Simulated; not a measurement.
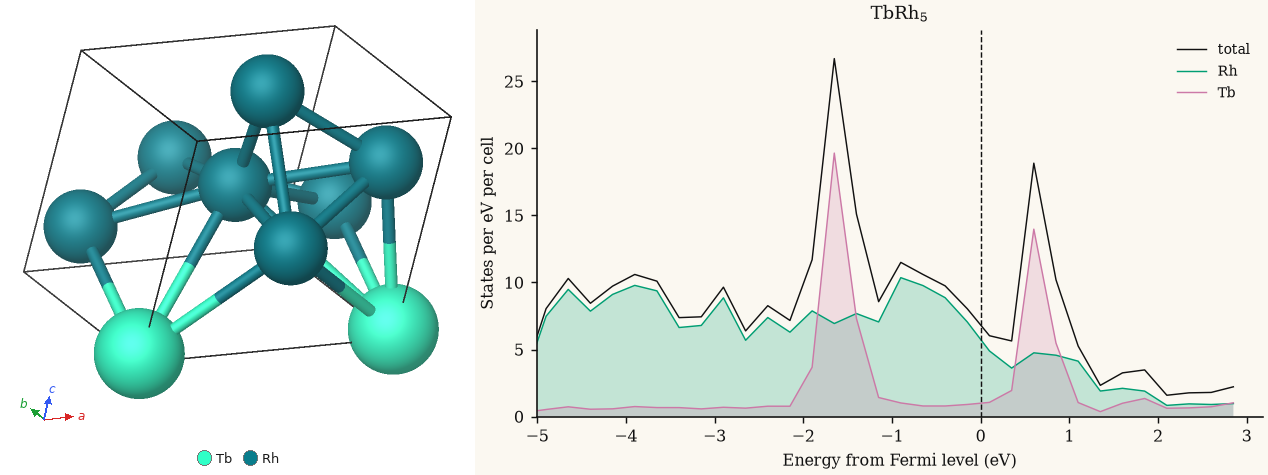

Density of states, beside the structure. Energies are counted from the Fermi level. The partial curves are projected on Löwdin-orthogonalised atomic shells.

Structure: TbRh₅, space group P1 (No. 1), 6 atoms in the cell, a distorted cell.

Method: DFT with r2SCAN, PAW plane waves, no spin polarisation, 4×4×4 k mesh, 500 eV cutoff, Fermi-Dirac smearing of 0.1 eV.

**What is the density of states at the Fermi level?**

It is a metal. The density of states at the Fermi level is about 7 per eV and cell (mean within 0.25 eV), or 1.2 per atom.

**What carries the states at the Fermi level?**

By projected weight, the states within 0.3 eV of the Fermi level are Rh (85 %) and Tb (15 %).

The open f shell carries no moment in this run, so this isn't likely the ground state. This magnetic state lies 963 meV an atom above the lowest one found. The atoms aren't at rest in this cell (largest force 2.1 eV/Å), so the relaxed material can differ. The cell is at 6 GPa in this functional. Spin-orbit coupling is left out, which matters for Tb.

The run behind this (6 atoms in its input) took 3.2 min of wall time on one thread of Arm Neoverse V1, with a peak memory of 0.61 GiB. Launch command: `dft run input.yaml --threads 1 --pin off --max-ram 2560MiB --backend cpu --events-out ev --progress --plain --runs-dir out`. The host was shared, and the program was a development build.
